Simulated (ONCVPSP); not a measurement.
# An ONCV potential for selenium, from input to tests

Do these settings give a usable potential? It is generated, then checked for transferability, scattering, ghosts and hardness.

Program: ONCVPSP 4.0.1. Reference atom: PBEsol, scalar-relativistic, spherical and spin-unpolarised. All values are calculated.

**1. The atom and the settings**

Typed settings, in words:

```json
{"element": "selenium (Se, Z = 34)", "type": "optimised norm-conserving Vanderbilt (ONCV)", "frozen core": "[Ar] 3d10", "valence charge": "6", "reference configuration": "4s2 4p2 (charge +2)", "partial waves": "4s: rc 1.55 bohr, ncon 4, nbas 8, qcut 4.2 1/bohr, 1 projector; 4p: rc 1.70 bohr, ncon 4, nbas 7, qcut 5.3 1/bohr, 2 projectors, debl 0.5 Ha", "local potential": "polynomial inside 1.25 bohr (lpopt 5, dvloc0 0 Ha)", "core correction": "Teter function, fcfact 4.5, rcfact 1.25"}
```

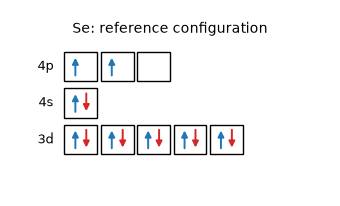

The outer shells as boxes. The arrows follow Hund's rule for the drawing; the calculation itself is spin-unpolarised.

**2. Generation**

Se.dat reads:

```
# ATOM AND REFERENCE CONFIGURATION
# atsym  z   nc   nv     iexc    psfile
  Se 34.00    6    2  -116133      upf
#
#   n    l    f
    1    0    2.00
    2    0    2.00
    2    1    6.00
    3    0    2.00
    3    1    6.00
    3    2   10.00
    4    0    2.00
    4    1    2.00
#
# PSEUDOPOTENTIAL AND OPTIMIZATION
# lmax
    1
#
#   l,   rc,      ep,       ncon, nbas, qcut
    0    1.55    0.00    4    8    4.20
    1    1.70    0.00    4    7    5.30
#
# LOCAL POTENTIAL
# lloc, lpopt,  rc(5),   dvloc0
    4    5    1.25    0.00
#
# VANDERBILT-KLEINMAN-BYLANDER PROJECTORs
# l, nproj, debl
    0    1    2.30
    1    2    0.50
#
# MODEL CORE CHARGE
# icmod, fcfact, rcfact
    3    4.50    1.25
#
# LOG DERIVATIVE ANALYSIS
# epsh1, epsh2, depsh
   -3.00    5.00    0.02
#
# OUTPUT GRID
# rlmax, drl
    6.00    0.01
#
# TEST CONFIGURATIONS
# ncnf
    4
# nvcnf
#   n    l    f
    2
    4    0    2.00
    4    1    4.00
#
    2
    4    0    2.00
    4    1    3.00
#
    2
    4    0    2.00
    4    1    1.00
#
    2
    4    0    2.00
    4    1    3.50
#
```

Run with:

```
$ oncvpsp.x < Se.dat > Se.out
```

What the program wrote to Se.out (without the consistency checks and plot data):

```text
ONCVPSP  (Optimized Norm-Conservinng Vanderbilt PSeudopotential)
scalar-relativistic version 4.0.1

#   n    l    f        energy (Ha)
    1    0    2.00    -4.6004668E+02
    2    0    2.00    -5.9859828E+01
    2    1    6.00    -5.2767485E+01
    3    0    2.00    -8.6675497E+00
    3    1    6.00    -6.4500110E+00
    3    2   10.00    -2.7864093E+00
    4    0    2.00    -1.3843184E+00
    4    1    2.00    -9.3678169E-01

Reference configufation results
  iterations    22
  all-electron total energy (Ha)   -2.42715497D+03

Begin loop to  construct optimized pseudo wave functions
and semi-local pseudopoentials for all angular momenta

Calculating optimized projector #   1

 for l=   0

    Fraction of norm inside rc  0.445153
    Optimizing pswf for qcut=   4.20 a_B^-1,  ecut=   8.82 Ha
    Residual kinetic energy error=  5.10D-03 Ha

    Energy error per electron        Cutoff
         Ha          eV             Ha
         0.01000     0.27211        7.76
         0.00100     0.02721       26.61
         0.00010     0.00272       66.57
         0.00001     0.00027       77.01

WARNING wellstate: negative energy specified for n= 5 l=  1
WARNING scattering state with energy  0.25000000
WARNING will be used for the first projector

   Wellstate for l =  1  n =  5
     eigenvalue =   0.2500
     asymptotic potential =   0.7500
     half-point radius =  2.9622

Calculating optimized projector #   1

 for l=   1

    Fraction of norm inside rc  0.380864
    Optimizing pswf for qcut=   5.29 a_B^-1,  ecut=  14.00 Ha
    Residual kinetic energy error=  2.30D-04 Ha

    Energy error per electron        Cutoff
         Ha          eV             Ha
         0.01000     0.27211        4.75
         0.00100     0.02721       11.47
         0.00010     0.00272       19.94
         0.00001     0.00027       44.86

Calculating optimized projector #   2

 for l=   1

    Fraction of norm inside rc  0.131647
    Optimizing pswf for qcut=   5.29 a_B^-1,  ecut=  14.00 Ha
    Residual kinetic energy error=  2.59D-04 Ha

    Energy error per electron        Cutoff
         Ha          eV             Ha
         0.01000     0.27211        4.39
         0.00100     0.02721       11.18
         0.00010     0.00272       33.57
         0.00001     0.00027       67.86

Construct Vanderbilt / Kleinmman-Bylander projectors

B matrix Hermiticity error, ll=   1
   1   2    7.4847E-05

  Orthonormal projector coefficients  5.4956E+00  8.4379E-01

Model core correction analysis
  based on d2Exc/dn_idn_j

d2excae - all-electron derivatives

   -3.835388D-02   -3.449568D-02
   -3.449440D-02   -3.563824D-02

d2excps - pseudofunction derivatives with no core correction

   -4.856108D-02   -4.043066D-02
   -4.043304D-02   -3.894248D-02

rms 2nd derivative error    6.811685E-03

rmatch, rhocmatch    1.2620    1.4008

Teter function model core charge with specified parameters

d2excps - pseudofunction derivatives with core correction

   -3.974784D-02   -3.531839D-02
   -3.531754D-02   -3.608483D-02

rms 2nd derivative error    9.350093E-04

Pseudoatom total energy   -8.243975

Diagnostic tests using Vanderbilt-Kleinman-Bylander pseudopotentials
  1 or more projectors used as specified by nproj input data

   l    rcore       rmatch      e in        delta e   norm test  slope test

   0   1.5559148   1.6031557  -1.3843184  -0.0000067   0.9999995   1.0000331

   1   1.7019841   1.7536601  -0.9367817  -0.0000012   1.0000440   1.0001050
   1   1.7019841   1.7536601   0.2500000   0.0000043   1.0001768   1.0001768

 Testing for bound ghosts
   n   l    E NL Schr. Eq   E Basis Diag.   E Cutoff

   1   0       -1.384325       -1.382836     77.21

   2   1       -0.936783       -0.933638     76.24

 Testing for highly-localized positive-energy ghosts
       l    <radius>/rc     E Basis Diag.   E Cutoff

       0        0.327246       -0.783924     77.21  WARNING - GHOST(+)

Test configuration 0

   n   l     f        eae           eps        diff
   1   0  2.0000 -460.04667676
   2   0  2.0000  -59.85982785
   2   1  6.0000  -52.76748483
   3   0  2.0000   -8.66754969
   3   1  6.0000   -6.45001095
   3   2 10.0000   -2.78640926
   4   0  2.0000   -1.38431836   -1.38432507   -6.72D-06
   4   1  2.0000   -0.93678169   -0.93678285   -1.16D-06

    Total energies and differences
      AE_ref= -2.42715497D+03  AE_tst= -2.42715497D+03  dif=  0.00D+00
      PS_ref= -8.24397545D+00  PS_tst= -8.24397545D+00  dif=  0.00D+00
      PSP excitation error=  0.00D+00

Test configuration 1

   n   l     f        eae           eps        diff
   1   0  2.0000 -459.19527451
   2   0  2.0000  -59.01789627
   2   1  6.0000  -51.92432822
   3   0  2.0000   -7.83092369
   3   1  6.0000   -5.61365113
   3   2 10.0000   -1.95211331
   4   0  2.0000   -0.63547018   -0.63575446   -2.84D-04
   4   1  4.0000   -0.23925070   -0.23934260   -9.19D-05

    Total energies and differences
      AE_ref= -2.42715497D+03  AE_tst= -2.42830219D+03  dif= -1.15D+00
      PS_ref= -8.24397545D+00  PS_tst= -9.39151911D+00  dif= -1.15D+00
      PSP excitation error=  3.27D-04

Test configuration 2

   n   l     f        eae           eps        diff
   1   0  2.0000 -459.58638649
   2   0  2.0000  -59.40586824
   2   1  6.0000  -52.31271640
   3   0  2.0000   -8.21718438
   3   1  6.0000   -5.99983704
   3   2 10.0000   -2.33761893
   4   0  2.0000   -0.98769296   -0.98784007   -1.47D-04
   4   1  3.0000   -0.56660317   -0.56668659   -8.34D-05

    Total energies and differences
      AE_ref= -2.42715497D+03  AE_tst= -2.42790346D+03  dif= -7.48D-01
      PS_ref= -8.24397545D+00  PS_tst= -8.99264243D+00  dif= -7.49D-01
      PSP excitation error=  1.75D-04

Test configuration 3

   n   l     f        eae           eps        diff
   1   0  2.0000 -460.56606640
   2   0  2.0000  -60.36920882
   2   1  6.0000  -53.27812439
   3   0  2.0000   -9.17108021
   3   1  6.0000   -6.95320328
   3   2 10.0000   -3.28741798
   4   0  2.0000   -1.81430489   -1.81396517    3.40D-04
   4   1  1.0000   -1.33956753   -1.33896983    5.98D-04

    Total energies and differences
      AE_ref= -2.42715497D+03  AE_tst= -2.42601934D+03  dif=  1.14D+00
      PS_ref= -8.24397545D+00  PS_tst= -7.10838487D+00  dif=  1.14D+00
      PSP excitation error=  3.65D-05

Test configuration 4

   n   l     f        eae           eps        diff
   1   0  2.0000 -459.38126695
   2   0  2.0000  -59.20268257
   2   1  6.0000  -52.10927755
   3   0  2.0000   -8.01506390
   3   1  6.0000   -5.79776651
   3   2 10.0000   -2.13596930
   4   0  2.0000   -0.80508402   -0.80530175   -2.18D-04
   4   1  3.5000   -0.39672557   -0.39681529   -8.97D-05

    Total energies and differences
      AE_ref= -2.42715497D+03  AE_tst= -2.42814378D+03  dif= -9.89D-01
      PS_ref= -8.24397545D+00  PS_tst= -9.23304400D+00  dif= -9.89D-01
      PSP excitation error=  2.56D-04
```

Run time: 3.7 s. Hardware: 1 thread, shared host.

The projector energies used in the p channel were -0.937, 0.250 Ha; the program set a typed value aside.

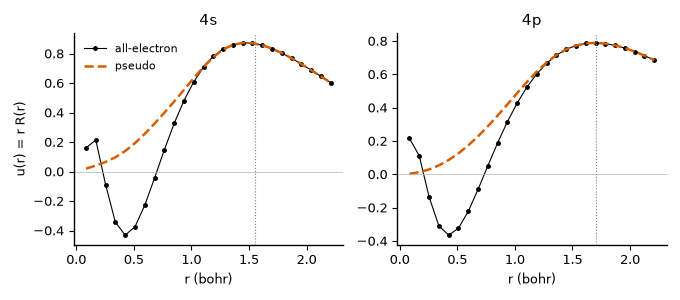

Bound waves of the atom and their pseudo partners (4s, 4p), with the matching radii dotted. The curves join 26 sampled radii, too few to resolve the innermost nodes.

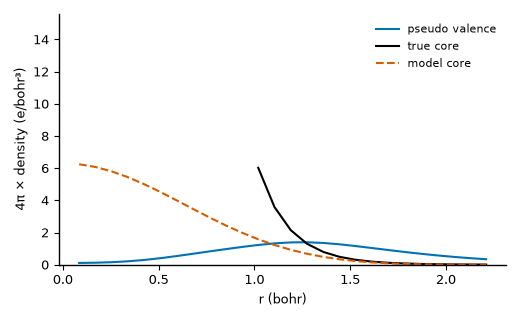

Valence density, true core and model core. The true core is left out near the nucleus, where the program caps it.

**3. The configuration tests of the same run**

Excitation and ionisation energies from 4s2 4p2, with the error of the potential.

```tsv
valence configuration	charge	ΔE all-electron (eV)	error AE − PS (meV)
4s2 4p4	0	-31.217	+8.9
4s2 4p3	+1	-20.368	+4.8
4s2 4p1	+3	30.902	+1.0
4s2 4p3.5	+0.5	-26.907	+7.0
```

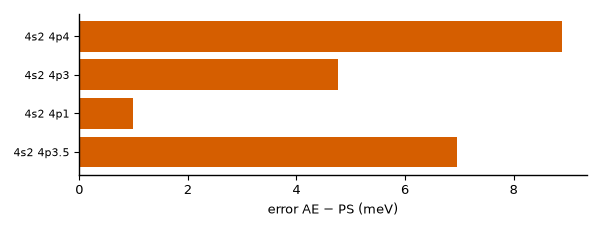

Error of the potential in each test configuration.

**4. Logarithmic derivatives**

Taken from the files of the generation run. The phase is arctan(r·R′/R) of the radial function R, unwrapped, with energies in Ha. A pole is an energy at which the radial function vanishes at the test radius. The pseudo phase is shifted by a multiple of π to meet the all-electron one at the reference energy. Levels narrower than the energy grid can be missing from the poles. The last column is the largest difference on the grid between −0.5 and +0.5 Ha.

| channel | radius (bohr) | reference (Ha) | poles AE | poles PS | window around the reference with phases within 0.05 rad (Ha) | largest difference near zero (rad) |
| --- | --- | --- | --- | --- | --- | --- |
| s | 1.57 | -1.38 | 1.53 | -0.80, 1.85 | below -0.9 | 3.114 |
| p | 1.72 | -0.94 | 1.53 | 1.53 | below 3.4 | 0.000 |

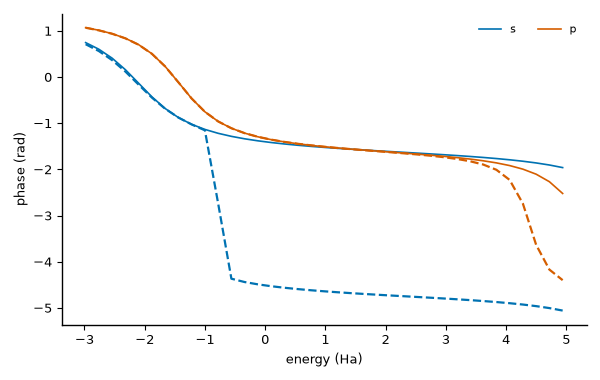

All-electron (solid) and pseudo (dashed) phases against energy.

**5. Convergence and ghost test**

Read off the output, the cutoffs (Ha) at which the residual kinetic energy of the hardest occupied pseudo-wave falls to 1 and 0.1 mHa per electron: 27 Ha and 67 Ha.

The program's own ghost test: no bound ghost flagged; GHOST(+) flagged for s at -21.3 eV.

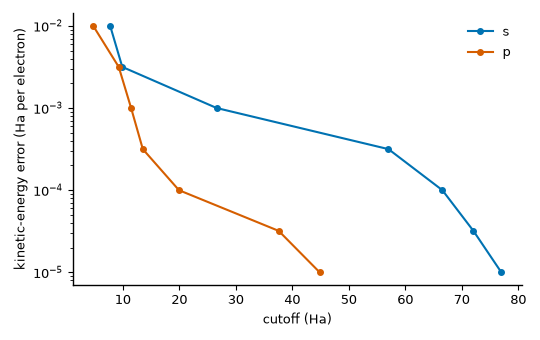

Convergence profile of the first projector's wave in each channel.

**6. Results**

| quantity | value |
| --- | --- |
| cutoffs for 1 and 0.1 mHa per electron, occupied waves | 27 Ha and 67 Ha |
| bound ghosts | none below the valence levels; a pole at negative energy in s is suspect |
| GHOST(+) flags | s at -21 eV |
| largest test error (AE − PS) | +8.9 meV, for 4s2 4p4 |
| largest phase difference near zero energy, channels read | 3.114 rad |
| rms error of d²Exc/dn², without and with the model core | 6.81 and 0.94 mHa |
| projector energies reset by the program | p: -0.937, 0.250 Ha |

**Reading.** By total energies transferability is good: the largest error is 8.9 meV on 31.2 eV, for 4s2 4p4. It counts as of middling hardness, with 27 Ha needed at the looser tolerance. The tighter tolerance needs 67 Ha, and converged work needs a cutoff nearer that. At the looser tolerance the 4s wave is the slowest; 4p needs 11 Ha. The ghost test, which looks below the valence levels, finds nothing, but the pseudo curve has an extra pole at negative energy (s at -0.80 Ha): a spurious bound state among the atom's levels is likely, and the file can't be cleared. Near zero energy the largest phase difference among the channels read is 3.11 rad, in the s channel. A step near π is an extra or missing state, not a misfit of shape. The pseudo curves have a pole with no partner nearby in the atom's: s at -0.80 Ha. The program also flags highly localised states, GHOST(+) (s). These are tests on the free atom; a crystal test is still owed.
